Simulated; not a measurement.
System: Ra⁺ (Z = 88, 87 electrons), configuration [Rn] 7s1 (high spin). Method: scalar-relativistic Kohn-Sham, LDA (Slater exchange, Perdew-Wang correlation), spin-polarised, spherical densities, finite nucleus; computed with the in-house radial solver.

```
Z 88
configuration [Rn] 7s1
relativity scalar-relativistic
functional lda,pw
spin polarised
nucleus finite rms 5.7211 fm
c 137.035999084
```

Wanted: the radial probability densities P² of 6s up, 5d up, 7s up and 6p up, each times its occupation.

5d up: outer maximum at 0.882 bohr, ⟨r⟩ = 0.996 bohr, 2 nodes, eigenvalue −75.0 eV; 6s up: outer maximum at 1.51 bohr, ⟨r⟩ = 1.67 bohr, 5 nodes, eigenvalue −40.9 eV; 6p up: outer maximum at 1.83 bohr, ⟨r⟩ = 2.09 bohr, 4 nodes, eigenvalue −22.4 eV; 7s up: outer maximum at 3.80 bohr, ⟨r⟩ = 4.23 bohr, 6 nodes, eigenvalue −8.18 eV.

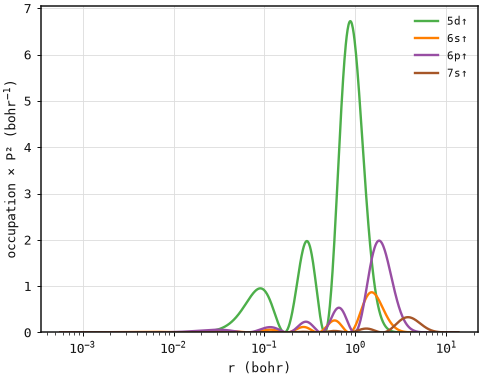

Timing: the run behind this took 0.27 s on one thread (processor not recorded).
